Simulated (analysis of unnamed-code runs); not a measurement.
# Formation energy of Ca_Ga in GaN

Ca on a Ga site (Ca_Ga) in GaN (F4̄3m), in a supercell of 54 atoms. The total energies were computed with PBEsol in Quantum ESPRESSO. Formation energies are given with chemical potentials of the pure elements. For Ga that is the Ga-rich limit. Other conditions shift all charge states alike, by an amount that depends on the compounds of Ca too. The solid line is the lowest formation energy, dotted lines continue each charge state, and the slope is the charge.

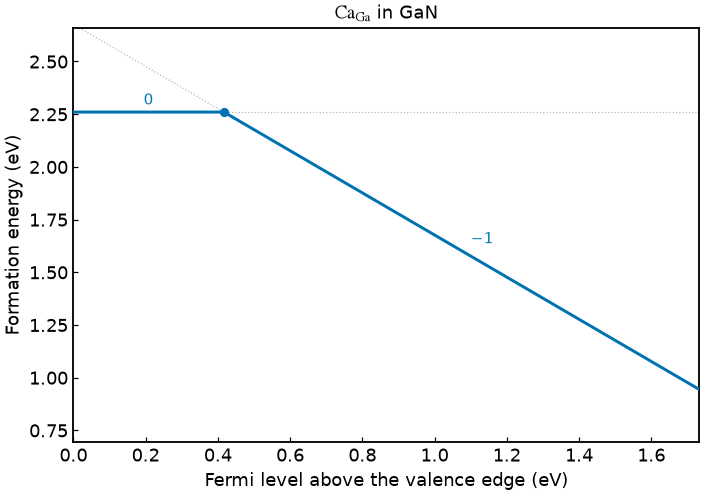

As the Fermi level rises through the gap, the lowest state goes 0 → −1. The transition level is ε(0/−1) = 0.42 eV above the valence edge.

| charge state | formation energy at the valence edge (eV) | at the conduction edge (eV) |
| --- | --- | --- |
| 0 | 2.26 | 2.26 |
| −1 | 2.68 | 0.94 |

Charge states from 0 to −1 were run. The corrections for finite cell size reach 0.23 eV. PBEsol gives a gap of 1.73 eV, probably less than the measured one, and it can misplace deep levels by several tenths of an eV. The chemical potential of Ca is that of the pure element; where a compound with the host's elements holds it more firmly, the true limit is lower, which raises all these energies alike and leaves the levels alone.

Measured cost of this study's runs, whether or not they are used above (Quantum ESPRESSO's pw.x and pp.x, CaGa26N27, 54 atoms), all on 4 MPI ranks of Arm Neoverse V2, shared host:

| run | level | charge | k-mesh | cutoff | wall time |
| --- | --- | --- | --- | --- | --- |
| relaxation of atoms and post-processing | PBEsol | -1 | – | 367.4 eV | 8.4 min |
| relaxation of atoms and post-processing | PBEsol, spin-polarised | 0 | – | 367.4 eV | 26 min |
| relaxation of atoms and post-processing | PBEsol | -1 | – | 544.2 eV | 4.7 min |
| SCF and post-processing | PBEsol | -1 | 2×2×2 | 544.2 eV | 8.2 min |
| relaxation of atoms and post-processing | PBEsol, spin-polarised | 0 | – | 544.2 eV | 8.3 min |
| SCF and post-processing | PBEsol, spin-polarised | 0 | 2×2×2 | 544.2 eV | 21 min |
